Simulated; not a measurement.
# Li interstitial in C: how the atoms around it move

A Li interstitial in C, a crystal with space group Fd3̄m: charge state +1, in a supercell of 129 atoms. The atoms were relaxed with PBEsol.

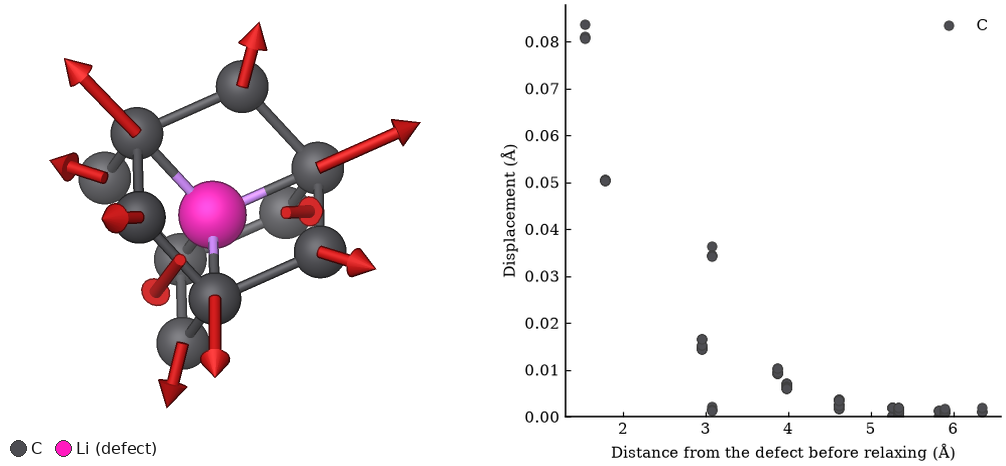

Left: the surroundings of the defect before relaxing, with arrows 18 times as long as the displacements. Right: how far each other atom moves.

The nearest neighbours of the Li atom are four C. Their distance from it grows from 1.54 to 1.62 Å on average. The largest displacement of another atom is 0.08 Å; beyond 5.0 Å, half the shortest distance between a defect and its periodic image, no atom moves by more than 0.01 Å.

Measured cost: 76 s on 4 threads of Arm Neoverse V2, shared host (relaxation of atoms, PBEsol, LiC128, 129 atoms, charge +1, k-mesh 1×1×1, cutoff 420 eV).
